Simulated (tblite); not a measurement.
```xyz
21
charge 0, multiplicity 1
O    -1.8273   -0.2879   -2.3851
S    -0.7300   -0.9182   -1.6648
C    -1.1910   -1.0522    0.1308
C    -1.6494    0.3558    0.4770
C    -0.6918    1.3086   -0.2636
C     0.3432    0.4233   -0.9331
C     1.1615   -0.4092    0.0479
C     1.9551    0.4218    1.0476
F     1.2084    0.9955    2.0010
F     2.8575   -0.3362    1.6943
F     2.6426    1.4094    0.4555
C     0.1629   -1.3570    0.7505
H    -1.9380   -1.8193    0.3163
H    -2.6724    0.5043    0.1320
H    -1.6239    0.5151    1.5559
H    -0.2390    2.0439    0.4005
H    -1.2297    1.8480   -1.0444
H     0.9498    0.9368   -1.6755
H     1.9143   -0.9798   -0.5065
H     0.1474   -1.1886    1.8290
H     0.4410   -2.3971    0.5794
```

What structure does this define?

Formula C7H9F3OS. SMILES: `O=[S@@]1[C@@H]2CC[C@H]1[C@@H](C(F)(F)F)C2`. Independent rings (smallest set): 2 of 5 members. Among its groups: sulfoxide, C–F bond. This geometry has C1 symmetry. Coordination: 1 S trigonal pyramidal; 7 C tetrahedral.

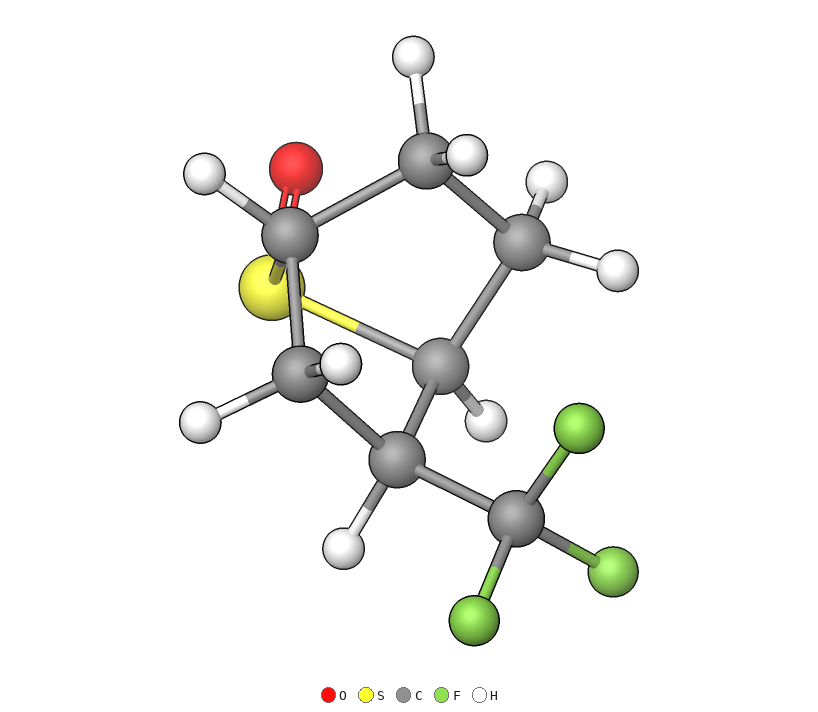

Simulated data, not a measurement (program: tblite).

Time and hardware: the GFN2-xTB harmonic vibrations run behind this (21 atoms in its input) needed 1 s on 2 threads of Intel Xeon Platinum 8488C, with a peak memory of 0.18 GiB. The host was shared with other jobs.
